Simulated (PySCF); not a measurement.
# doublet C2H3BrO+: levels of theory compared

Wanted: a comparison of 6 runs (U-r2SCAN/6-31G*, U-wB97X/6-31G*, UB3LYP/6-31G*, UM06-L/6-31G*, UPBE/6-31G*, UTPSS/6-31G*) of doublet C2H3BrO+. Input form: a Python script.

The results are computed with PySCF 2.14.0.

3 further runs of the same task are left out: 1 that didn't finish, 2 set aside as unsound or not needed.

### 1 The system as given

C2H3BrO+: 7 atoms, total charge +1, spin state doublet. SMILES of the parent species: `CC(=O)Br`. The coordinates come from a PBE0-D4/def2-TZVP relaxation. That shape belongs to the parent species and isn't relaxed for this state.

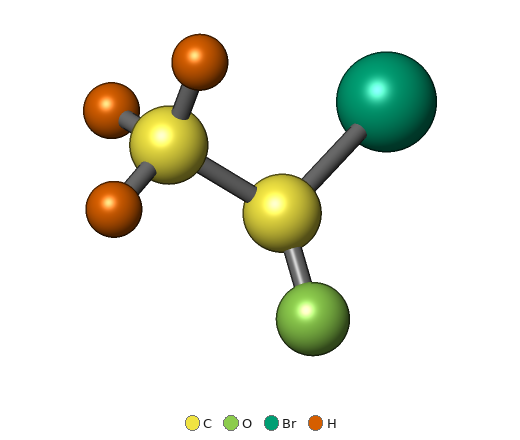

Viewed from a chosen angle; carbon yellow, oxygen green, bromine teal, hydrogen orange.

### 2 A single-point energy at U-r2SCAN/6-31G(d) (spherical functions) (run 1)

File job.py:

```python
from pyscf import gto, dft

mol = gto.M(
    atom='''
C    0.317220   0.588950   0.223620
C   -0.346220  -0.731400   0.032370
O   -0.609500  -1.539260   0.844740
Br  -0.791980  -1.052340  -1.866800
H    0.547050   0.728270   1.279450
H   -0.343270   1.379670  -0.135480
H    1.226720   0.626100  -0.377900
''',
    max_memory=1860,
    verbose=3,
    basis='6-31g*',
    spin=1,
    charge=1,
)

mf = dft.UKS(mol, xc='r2scan')
mf.conv_tol = 1e-10
mf.grids.level = 5
mf.kernel()
if not mf.converged:
    mf = mf.newton().run(mf.mo_coeff, mf.mo_occ)

e_tot = mf.e_tot
print('E = %.10f Eh' % e_tot)
```

Command:

```
$ OMP_NUM_THREADS=1 python job.py
```

Standard output:

```text
WARN: HOMO -0.316677549389778 >= LUMO -0.31667754938978

converged SCF energy = -2726.6035873314  <S^2> = 0.76126675  2S+1 = 2.0112352
E = -2726.6035873314 Eh
```

It took 76 s on 1 thread of Arm Neoverse V2, shared host; peak memory 0.48 GiB.

### 3 The energy at U-wB97X/6-31G(d) (spherical functions) (run 2)

File calc.py:

```python
from pyscf import gto, dft

mol = gto.Mole()
mol.atom = '''
C      0.599459     1.112954     0.422581
C     -0.654261    -1.382146     0.061170
O     -1.151788    -2.908780     1.596327
Br    -1.496625    -1.988634    -3.527741
H      1.033775     1.376231     2.417810
H     -0.648686     2.607198    -0.256020
H      2.318165     1.183158    -0.714128
'''
mol.max_memory = 1860
mol.basis = '6-31g*'
mol.verbose = 3
mol.spin = 1
mol.charge = 1
mol.unit = 'bohr'
mol.build()

calc0 = dft.UKS(mol)
calc0.xc = 'wb97x'
calc0.grids.level = 5
calc0.conv_tol = 1e-10
calc0.kernel()
if not calc0.converged:
    calc0 = calc0.newton().run(calc0.mo_coeff, calc0.mo_occ)

etot = calc0.e_tot
print(f'total energy: {etot:.8f} hartree')
```

Command:

```
$ OMP_NUM_THREADS=1 python calc.py
```

Standard output:

```text
WARN: HOMO -0.362474793033021 >= LUMO -0.362474793033019

converged SCF energy = -2726.68839592635  <S^2> = 0.77505936  2S+1 = 2.0249043
total energy: -2726.68839593 hartree
```

Run time: 72 s. Hardware: 1 thread of Arm Neoverse V2, shared host; peak memory 0.44 GiB.

### 4 A single-point energy at UB3LYP/6-31G(d) (spherical functions) (run 3)

File mol.xyz:

```xyz
7
C2H3BrO
C      0.317220     0.588950     0.223620
C     -0.346220    -0.731400     0.032370
O     -0.609500    -1.539260     0.844740
Br    -0.791980    -1.052340    -1.866800
H      0.547050     0.728270     1.279450
H     -0.343270     1.379670    -0.135480
H      1.226720     0.626100    -0.377900
```

File input.py:

```python
from pyscf import gto, dft

mol = gto.M(
    atom='mol.xyz',
    charge=1,
    basis='6-31g*',
    spin=1,
    verbose=3,
    max_memory=1860,
)

ks = dft.UKS(mol, xc='b3lyp')
ks.conv_tol = 1e-10
ks.grids.level = 5
ks.kernel()
if not ks.converged:
    ks = ks.newton().run(ks.mo_coeff, ks.mo_occ)

e_final = ks.e_tot
print('E = %.10f Eh' % e_final)
```

Command:

```
$ OMP_NUM_THREADS=1 python input.py
```

Standard output:

```text
WARN: HOMO -0.32632905430793 >= LUMO -0.326329054307931

converged SCF energy = -2726.73452372885  <S^2> = 0.76334958  2S+1 = 2.0133053
E = -2726.7345237289 Eh
```

Run time: 43 s. Hardware: 1 thread of Arm Neoverse V2, shared host; peak memory 0.43 GiB.

Runs 4 to 5 aren't shown in full; the table further down has their settings and results.

### 5 The energy at UTPSS/6-31G(d) (spherical functions) (run 6)

File job.py:

```python
from pyscf import gto, dft

mol = gto.M(
    atom='''
C        0.317220       0.588950       0.223620
C       -0.346220      -0.731400       0.032370
O       -0.609500      -1.539260       0.844740
Br      -0.791980      -1.052340      -1.866800
H        0.547050       0.728270       1.279450
H       -0.343270       1.379670      -0.135480
H        1.226720       0.626100      -0.377900
''',
    verbose=4,
    charge=1,
    basis='6-31g*',
    max_memory=1860,
    spin=1,
)

mf = dft.UKS(mol)
mf.xc = 'tpss'
mf.conv_tol = 1e-10
mf.grids.level = 5
mf.kernel()
if not mf.converged:
    mf = mf.newton().run(mf.mo_coeff, mf.mo_occ)

energy = mf.e_tot
print('E = %.10f Eh' % energy)
```

Command:

```
$ OMP_NUM_THREADS=1 python job.py
```

Standard output:

```text
PySCF version 2.14.0

[... 57 lines left out ...]
WARN: HOMO -0.307338626789496 >= LUMO -0.307338626789494
[... 66 lines left out ...]
converged SCF energy = -2726.65030126322  <S^2> = 0.75650008  2S+1 = 2.0064895
E = -2726.6503012632 Eh
```

Run time: 78 s. Hardware: 1 thread of Arm Neoverse V2, shared host; peak memory 0.48 GiB.

### 6 Overview of the runs

| run | level | energy (Eh) | HOMO energy (eV) | LUMO energy (eV) | ⟨S²⟩ | wall time |
| --- | --- | --- | --- | --- | --- | --- |
| 1 | U-r2SCAN/6-31G* (spherical functions) | -2726.603587 | -14.28 | -13.71 | 0.761 | 76 s |
| 2 | U-wB97X/6-31G* (spherical functions) | -2726.688396 | -17.31 | -10.77 | 0.775 | 72 s |
| 3 | UB3LYP/6-31G* (spherical functions) | -2726.734524 | -14.89 | -13.11 | 0.763 | 43 s |
| 4 | UM06-L/6-31G* (spherical functions) | -2726.596347 | -14.10 | -13.59 | 0.758 | 72 s |
| 5 | UPBE/6-31G* (spherical functions) | -2726.153742 | -14.04 | -13.74 | 0.754 | 38 s |
| 6 | UTPSS/6-31G* (spherical functions) | -2726.650301 | -14.08 | -13.70 | 0.757 | 78 s |

### 7 Outcome

```
                                 quantity           value
                      run 6: total energy  -2726.65030 Eh
run 6: HOMO energy (highest over α and β)       -14.08 eV
 run 6: LUMO energy (lowest over α and β)       -13.70 eV
                              run 6: ⟨S²⟩           0.757
```

Totals of different functionals can't be ranked against each other. All runs together took 6.3 min, the longest 78 s.
